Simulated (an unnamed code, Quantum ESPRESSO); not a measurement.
# Gate doping of 1T-CdF2, 2 layers, AB stacking, part 2 of 8

Wanted: induced charge and band edges of 1T-CdF2, 2 layers, AB stacking beside a charged plate.

Quantum ESPRESSO 7.5; plane-wave DFT, PBE, GBRV ultrasoft pseudopotentials; geometry by the unnamed code with PAW datasets.

So far: The starting structure; Geometry from the unnamed code.

### Step 3. SCF with pw.x: neutral sheet, no gate

The neutral sheet is the reference for densities and bands.

Level of this step: plane-wave DFT, PBE, GBRV ultrasoft pseudopotentials (Quantum ESPRESSO 7.5).

The input, g0.in:

```
&control
  prefix = 'g0'
  outdir = './out'
  pseudo_dir = './pseudo'
  calculation = 'scf'
  tprnfor = .true.
  tefield = .true.
  dipfield = .true.
/
&system
  ibrav = 0
  nat = 6
  ntyp = 2
  ecutwfc = 40
  ecutrho = 200
  occupations = 'smearing'
  smearing = 'fd'
  degauss = 0.004
  edir = 3
  emaxpos = 0.181542
  eopreg = 0.01
  eamp = 0.0
  nbnd = 32
/
&electrons
  conv_thr = 1e-07
  mixing_beta = 0.4
  electron_maxstep = 120
  mixing_mode = 'local-TF'
/
ATOMIC_SPECIES
  F   18.9984  f_pbe_v1.4.uspp.F.UPF
  Cd  112.4140  cd_pbe_v1.uspp.F.UPF
CELL_PARAMETERS angstrom
  3.63092335103487 0.00000000000000 -0.00000000000000
  -1.81546167551744 3.14447186119032 -0.00000000000000
  -0.00000000000000 -0.00000000000000 29.96761579060000
ATOMIC_POSITIONS crystal
  F   0.666666666667 0.333333333333 0.410132113970
  Cd  -0.000000000000 0.000000000000 0.441622511800
  F   0.333333333333 0.666666666667 0.471863489303
  F   0.000000000000 -0.000000000000 0.528136519489
  Cd  0.333333333333 0.666666666667 0.558377479098
  F   0.666666666667 0.333333333333 0.589867886341
K_POINTS automatic
  12 12 1 0 0 0
```

Launch:

```bash
$ OMP_NUM_THREADS=1 mpirun -n 4 pw.x -nk 4 -in g0.in > g0.out
```

The program printed:

```text
Program PWSCF v.7.5 starts
[citation notice left out]

     Parallel version (MPI & OpenMP), running on       4 processor cores
     Number of MPI processes:                 4
     Threads/MPI process:                     1

     MPI processes distributed on     1 nodes
[...]
Current dimensions of program PWSCF are:
     Max number of different atomic species (ntypx) = 10
     Max number of k-points (npk) =  40000
     Max angular momentum in pseudopotentials (lmaxx) =  4
     Presently no symmetry can be used with electric field

     K-points division:     npool     =       4
     Subspace diagonalization in iterative solution of the eigenvalue problem:
     a serial algorithm will be used

     G-vector sticks info
     --------------------
     sticks:   dense  smooth     PW     G-vecs:    dense   smooth      PW
     Sum         649     511    163               110403    78871   14693

     Using Slab Decomposition

     bravais-lattice index     =            0
     lattice parameter (alat)  =       6.8615  a.u.
     unit-cell volume          =    2308.9450 (a.u.)^3
     number of atoms/cell      =            6
     number of atomic types    =            2
     number of electrons       =        52.00
     number of Kohn-Sham states=           32
     kinetic-energy cutoff     =      40.0000  Ry
     charge density cutoff     =     200.0000  Ry
     scf convergence threshold =      1.0E-07
     mixing beta               =       0.4000
     number of iterations used =            8  local-TF  mixing
     Exchange-correlation= SLA  PW   PBE  PBE
                           (   1   4   3   4   0   0   0)

     celldm(1)=   6.861451  celldm(2)=   0.000000  celldm(3)=   0.000000
     celldm(4)=   0.000000  celldm(5)=   0.000000  celldm(6)=   0.000000

     crystal axes: (cart. coord. in units of alat)
               a(1) = (   1.000000   0.000000  -0.000000 )
               a(2) = (  -0.500000   0.866025  -0.000000 )
               a(3) = (  -0.000000  -0.000000   8.253442 )

     reciprocal axes: (cart. coord. in units 2 pi/alat)
               b(1) = (  1.000000  0.577350  0.000000 )
               b(2) = (  0.000000  1.154701  0.000000 )
               b(3) = (  0.000000  0.000000  0.121162 )

     PseudoPot. # 1 for F  read from file:
     ./pseudo/f_pbe_v1.4.uspp.F.UPF
     Pseudo is Ultrasoft, Zval =  7.0
     Generated by new atomic code, or converted to UPF format
     Using radial grid of  799 points,  4 beta functions with:
                l(1) =   0
                l(2) =   0
                l(3) =   1
                l(4) =   1
     Q(r) pseudized with  8 coefficients,  rinner =    0.950   0.950   0.950

     PseudoPot. # 2 for Cd read from file:
     ./pseudo/cd_pbe_v1.uspp.F.UPF
     Pseudo is Ultrasoft + core correction, Zval = 12.0
     Generated by new atomic code, or converted to UPF format
     Using radial grid of  889 points,  6 beta functions with:
                l(1) =   0
                l(2) =   0
                l(3) =   1
                l(4) =   1
                l(5) =   2
                l(6) =   2
     Q(r) pseudized with  6 coefficients,  rinner =    1.000   1.000   1.000
                                                       1.000   1.000

     atomic species   valence    mass     pseudopotential
     F                 7.00    18.99840     F ( 1.00)
     Cd               12.00   112.41400     Cd( 1.00)

     No symmetry found

   Cartesian axes

     site n.     atom                  positions (alat units)
         1        F      tau(   1) = (   0.5000000   0.2886751   3.3850017  )
         2        Cd     tau(   2) = (  -0.0000000   0.0000000   3.6449058  )
         3        F      tau(   3) = (  -0.0000000   0.5773503   3.8944980  )
         4        F      tau(   4) = (   0.0000000   0.0000000   4.3589442  )
         5        Cd     tau(   5) = (  -0.0000000   0.5773503   4.6085362  )
         6        F      tau(   6) = (   0.5000000   0.2886751   4.8684405  )

     number of k points=    74  Fermi-Dirac smearing, width (Ry)=  0.0040
                       cart. coord. in units 2pi/alat
        k(    1) = (   0.0000000   0.0000000   0.0000000), wk =   0.0138889
        k(    2) = (   0.0000000   0.0962250   0.0000000), wk =   0.0277778
        k(    3) = (   0.0000000   0.1924501   0.0000000), wk =   0.0277778
        k(    4) = (   0.0000000   0.2886751   0.0000000), wk =   0.0277778
        k(    5) = (   0.0000000   0.3849002   0.0000000), wk =   0.0277778
        k(    6) = (   0.0000000   0.4811252   0.0000000), wk =   0.0277778
        k(    7) = (   0.0000000  -0.5773503   0.0000000), wk =   0.0138889
        k(    8) = (   0.0833333   0.0481125   0.0000000), wk =   0.0277778
        k(    9) = (   0.0833333   0.1443376   0.0000000), wk =   0.0277778
        k(   10) = (   0.0833333   0.2405626   0.0000000), wk =   0.0277778
[...]
k(   74) = (  -0.5000000  -0.8660254   0.0000000), wk =   0.0138889

     Dense  grid:   110403 G-vectors     FFT dimensions: (  32,  32, 256)

     Smooth grid:    78871 G-vectors     FFT dimensions: (  27,  27, 240)

     Check: negative core charge=   -0.000001

     Initial potential from superposition of free atoms

     starting charge      50.9999, renormalised to      52.0000

     negative rho (up, down):  4.512E-02 0.000E+00

     Adding external electric field

     Computed dipole along edir(3) :
        Dipole               -0.0000 Ry au,         -0.0000 Debye
        Dipole field         -0.0000 Ry au,

        Potential amp.        0.0000 Ry
        Total length         56.0643 bohr

     Starting wfcs are   34 randomized atomic wfcs

     Self-consistent Calculation

     iteration #  1     ecut=    40.00 Ry     beta= 0.40
     Davidson diagonalization with overlap
     ethr =  1.00E-02,  avg # of iterations =  6.4

     Threshold (ethr) on eigenvalues was too large:
     Diagonalizing with lowered threshold

     Davidson diagonalization with overlap
     ethr =  5.11E-04,  avg # of iterations =  3.0

     negative rho (up, down):  4.412E-02 0.000E+00

     Adding external electric field

     Computed dipole along edir(3) :
        Dipole               -0.0101 Ry au,         -0.0257 Debye
        Dipole field         -0.0001 Ry au,

        Potential amp.        0.0062 Ry
[...]
total energy              =    -424.21737741 Ry
     estimated scf accuracy    <       0.00005736 Ry

     iteration # 11     ecut=    40.00 Ry     beta= 0.40
[...]
negative rho (up, down):  4.592E-02 0.000E+00

[...]
Dipole                0.0145 Ry au,          0.0370 Debye
[...]
total energy              =    -424.21737503 Ry
     estimated scf accuracy    <       0.00001671 Ry

     iteration # 12     ecut=    40.00 Ry     beta= 0.40
[...]
negative rho (up, down):  4.595E-02 0.000E+00

[...]
Dipole                0.0127 Ry au,          0.0324 Debye
[...]
total energy              =    -424.21737476 Ry
     estimated scf accuracy    <       0.00000893 Ry

     iteration # 13     ecut=    40.00 Ry     beta= 0.40
[...]
negative rho (up, down):  4.591E-02 0.000E+00

[...]
Dipole                0.0114 Ry au,          0.0289 Debye
[...]
total energy              =    -424.21737409 Ry
     estimated scf accuracy    <       0.00000638 Ry

     iteration # 14     ecut=    40.00 Ry     beta= 0.40
[...]
negative rho (up, down):  4.578E-02 0.000E+00

[...]
Dipole                0.0081 Ry au,          0.0205 Debye
[...]
total energy              =    -424.21737211 Ry
     estimated scf accuracy    <       0.00000501 Ry

     iteration # 15     ecut=    40.00 Ry     beta= 0.40
[...]
negative rho (up, down):  4.550E-02 0.000E+00

[...]
Dipole                0.0049 Ry au,          0.0125 Debye
[...]
total energy              =    -424.21737061 Ry
     estimated scf accuracy    <       0.00000298 Ry

     iteration # 16     ecut=    40.00 Ry     beta= 0.40
[...]
negative rho (up, down):  4.536E-02 0.000E+00

[...]
Dipole                0.0024 Ry au,          0.0060 Debye
[...]
total energy              =    -424.21737108 Ry
     estimated scf accuracy    <       0.00000134 Ry

     iteration # 17     ecut=    40.00 Ry     beta= 0.40
[...]
negative rho (up, down):  4.530E-02 0.000E+00

[...]
Dipole                0.0007 Ry au,          0.0017 Debye
[...]
total energy              =    -424.21737086 Ry
     estimated scf accuracy    <       0.00000083 Ry

     iteration # 18     ecut=    40.00 Ry     beta= 0.40
[...]
negative rho (up, down):  4.530E-02 0.000E+00

[...]
Dipole                0.0008 Ry au,          0.0020 Debye
[...]
total energy              =    -424.21737084 Ry
     estimated scf accuracy    <       0.00000026 Ry

     iteration # 19     ecut=    40.00 Ry     beta= 0.40
[...]
negative rho (up, down):  4.533E-02 0.000E+00

[...]
Dipole                0.0002 Ry au,          0.0005 Debye
[...]
End of self-consistent calculation

          k = 0.0000 0.0000 0.0000 (  9751 PWs)   bands (ev):

   -26.1726 -25.7811 -25.3368 -25.2498 -11.0988 -11.0988 -10.9904 -10.9904
   -10.8501 -10.2868 -10.0456 -10.0456 -10.0315 -10.0315  -7.6802  -7.0828
    -7.0425  -7.0425  -6.7029  -6.7021  -6.7021  -6.1928  -5.7209  -5.7209
    -5.6616  -5.6616  -2.1512  -0.8904   1.9559   2.5301   2.5734   3.0768

          k = 0.0000 0.0962 0.0000 (  9762 PWs)   bands (ev):

   -26.1571 -25.7730 -25.3387 -25.2587 -11.0701 -11.0477 -10.9714 -10.9565
   -10.8055 -10.2712 -10.0783 -10.0627 -10.0416 -10.0319  -7.8447  -7.0801
    -7.0780  -6.9768  -6.9600  -6.7271  -6.5530  -6.1831  -5.7992  -5.7362
    -5.7263  -5.6677  -1.9343  -0.7455   2.0743   2.6287   2.6805   3.1763

          k = 0.0000 0.1925 0.0000 (  9836 PWs)   bands (ev):

   -26.1133 -25.7522 -25.3440 -25.2829 -10.9926 -10.9267 -10.8828 -10.8635
   -10.6922 -10.2461 -10.1506 -10.0899 -10.0670 -10.0395  -8.1372  -7.3586
    -7.1906  -7.0828  -6.8904  -6.8151  -6.5001  -6.2134  -5.9745  -5.8517
    -5.7637  -5.6744  -1.3553  -0.3389   2.4116   2.9200   3.0000   3.4705

          k = 0.0000 0.2887 0.0000 (  9844 PWs)   bands (ev):

   -26.0493 -25.7287 -25.3508 -25.3147 -10.8931 -10.8314 -10.7393 -10.6678
   -10.5649 -10.2808 -10.1771 -10.0946 -10.0605 -10.0366  -8.3831  -7.7134
    -7.3812  -7.2499  -6.9789  -6.9764  -6.5455  -6.3092  -6.1006  -5.8920
    -5.7758  -5.6604  -0.5582   0.2574   2.9256   3.3863   3.5284   3.9463

          k = 0.0000 0.3849 0.0000 (  9888 PWs)   bands (ev):

   -25.9770 -25.7156 -25.3577 -25.3430 -10.8120 -10.7639 -10.6312 -10.6219
   -10.3690 -10.1893 -10.1611 -10.0459 -10.0116  -9.9979  -8.5256  -8.0147
    -7.6162  -7.5394  -7.2880  -7.1898  -6.6673  -6.2413  -6.1832  -5.8804
    -5.7677  -5.6262   0.3241   0.9399   3.5358   3.9714   4.2529   4.5404

          k = 0.0000 0.4811 0.0000 (  9882 PWs)   bands (ev):

   -25.9128 -25.7206 -25.3636 -25.3589 -10.7756 -10.7714 -10.6860 -10.5735
   -10.1691 -10.0913 -10.0080  -9.9573  -9.9411  -9.9322  -8.5603  -8.2759
    -7.8223  -7.7876  -7.6375  -7.3753  -6.7446  -6.2456  -6.1338  -5.8789
    -5.7528  -5.5925   1.1509   1.5468   3.8470   4.1436   4.6129   5.1288

[...]
the Fermi energy is    -3.8357 ev

!    total energy              =    -424.21737079 Ry
     estimated scf accuracy    <       0.00000006 Ry
     smearing contrib. (-TS)   =      -0.00000000 Ry
     internal energy E=F+TS    =    -424.21737079 Ry

     The total energy is F=E-TS. E is the sum of the following terms:
     one-electron contribution =   -4888.18377609 Ry
     hartree contribution      =    2468.67538435 Ry
     xc contribution           =    -116.39786356 Ry
     ewald contribution        =    2111.68888451 Ry
     electric field correction =       0.00000000 Ry

     convergence has been achieved in  19 iterations

     negative rho (up, down):  4.533E-02 0.000E+00

     Forces acting on atoms (cartesian axes, Ry/au):

     atom    1 type  1   force =    -0.00000033    0.00000051   -0.00187884
     atom    2 type  2   force =     0.00000010   -0.00000014   -0.00332798
     atom    3 type  1   force =     0.00000016   -0.00000031    0.00060060
     atom    4 type  1   force =    -0.00000020    0.00000032   -0.00071064
     atom    5 type  2   force =     0.00000079   -0.00000036    0.00363328
     atom    6 type  1   force =    -0.00000053   -0.00000002    0.00168358

     Total force =     0.005613     Total SCF correction =     0.000864
     SCF correction compared to forces is large: reduce conv_thr to get better values

[...]
=------------------------------------------------------------------------------=
   JOB DONE.
=------------------------------------------------------------------------------=
[key lines of the parts left out:]
Dipole field          0.0000 Ry au,
```

Numbers from this step:

```
free energy                          : -5771.7714 eV
Fermi energy                         : -3.836 eV
dipole along the normal              : 1.04e-4 e·Å
valence top, on the run's zero       : -5.579 eV
conduction bottom, on the run's zero : -2.151 eV
gap by band count                    : 3.428 eV
```

The run needed 19 iterations to bring the estimated error under 1e-07 Ry.

### Step 4. Density by pp.x

plot_num = 0 writes the valence density.

The input, g0.rho.in:

```
&inputpp
  prefix = 'g0'
  outdir = './out'
  filplot = 'g0.rho.dat'
  plot_num = 0
/
```

Launch:

```bash
$ OMP_NUM_THREADS=1 mpirun -n 4 pp.x -in g0.rho.in > g0.rho.out
```

The program printed:

```text
[banner, memory and clock lines left out]
Program POST-PROC v.7.5 starts

          URL

     ./out/g0.save/

     IMPORTANT: XC functional enforced from input :
     Exchange-correlation= PBE
                           (   1   4   3   4   0   0   0)
     Any further DFT definition will be discarded
     Please, verify this is what you really want

     Check: negative core charge=   -0.000001

     negative rho (up, down):  4.533E-02 0.000E+00

     Adding external electric field

     Computed dipole along edir(3) :
        Dipole                0.0002 Ry au,          0.0005 Debye
        Dipole field          0.0000 Ry au,

        Potential amp.       -0.0001 Ry
        Total length         56.0643 bohr

     Calling punch_plot, plot_num =   0
     Writing data to file  g0.rho.dat
     Message from routine chdens:
     namelist plot not found or invalid, exiting
```

Read from the output:

```
electrons by integration : 52.00 e
```

The valence density, planar mean oscillates, so the rows of the table below give means over windows of 2.5 Å about each position, cut where the curve ends. Its maxima inside the range that stand out by 2 % of the span (Å: e/Å³): 12.3: 0.862, 13.0: 0.899, 13.5: 0.915, 14.0: 0.886, 15.9: 0.886, 16.5: 0.915, 17.0: 0.899, 17.7: 0.862. Its minima: 12.6: 0.743, 13.2: 0.875, 13.8: 0.792, 15.0: 0.125, 16.2: 0.792, 16.7: 0.875, 17.3: 0.743.

Mean over planes. The valence density, planar mean by z; means over each step:

```csv
z (Å),"valence density, planar mean (e/Å³)"
7.5,0
10.0,0.00291
12.5,0.633
15.0,0.560
17.5,0.623
20.0,0.00257
22.5,0
```

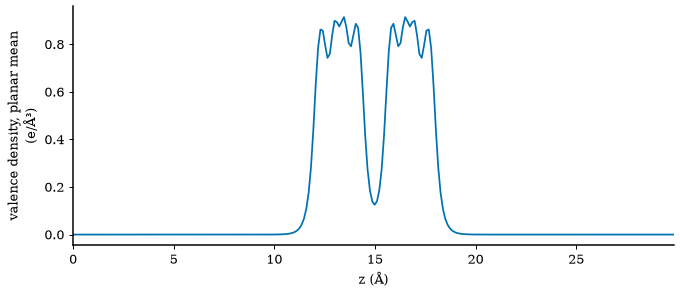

Valence density, planar mean against z.

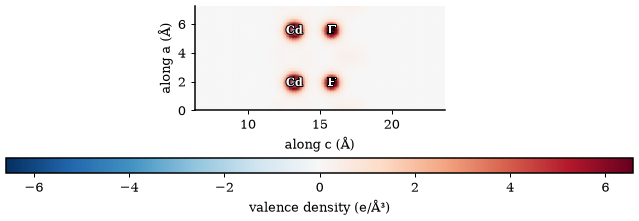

Valence density in the ca plane at fractional y = 0.000, with atoms of Cd and F within 0.2 Å of it. It is the smooth field of the valence electrons, not physical close to the nuclei. The map starts off the cell's origin, so that atoms lie inside it. The far vacuum is left out of the map.

### Step 5. Potential by pp.x

The neutral sheet's potential is written as the reference.

The input, g0.pot.in:

```
&inputpp
  prefix = 'g0'
  outdir = './out'
  filplot = 'g0.pot.dat'
  plot_num = 11
/
```

Launch:

```bash
$ OMP_NUM_THREADS=1 mpirun -n 4 pp.x -in g0.pot.in > g0.pot.out
```

(Continued in part 3 of 8.)

[Logs are printed without paths, hosts, clocks, repeated set-up lines and the standing remarks that a program may print on its own settings, such as how far it seeks lower states.]

[Hosts, paths, dates, database ids (printed as entryN), source tags and the programs' standing remarks are cut or masked in the printed files.]

[Maps of the electrostatic potential energy from the unnamed code leave out the sawtooth potential of an applied field or a dipole correction, so their vacuum need not be flat; planar profiles and work functions include it.]
